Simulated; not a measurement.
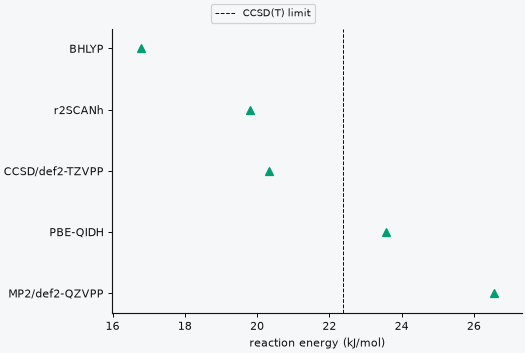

Electronic reaction energy of CH₂BrClO (OC(Cl)Br) + HF (F) → CHBrClF (FC(Cl)Br) + H₂O (O) (SMILES in brackets) at several levels (functionals in def2-TZVPP unless a basis is named), isolated molecules at PBE0-D4 triple-zeta geometries, minima by their frequencies, no zero-point or thermal terms. The line is frozen-core CCSD(T) at the basis limit (MP2 extrapolated from triple and quadruple zeta, plus CCSD(T) less MP2 in a smaller set). PBE-QIDH holds a correlation term that converges slowly with the basis, so part of the distance to the limit is basis error. No dispersion term is added to PBE-QIDH. The distance of CCSD/def2-TZVPP and MP2/def2-QZVPP to the limit includes basis error.

**What do zero-point energy and temperature add?**

Zero-point change −1.2 kJ/mol; at 298.15 K and 1 bar the CCSD(T) limit plus thermal terms gives an enthalpy of reaction of 21.4 and a free energy of 18.5 kJ/mol (harmonic PBE0-D4 modes, ideal gas).

**Which level comes closest to the line (CCSD(T) limit), and which misses most?**

Closest PBE-QIDH (23.6 kJ/mol), against 22.4 kJ/mol; farthest BHLYP (16.8 kJ/mol).

Note: no scalar relativity up to krypton; outer-core shells are correlated without core-valence functions, which makes the correlated values less sure.
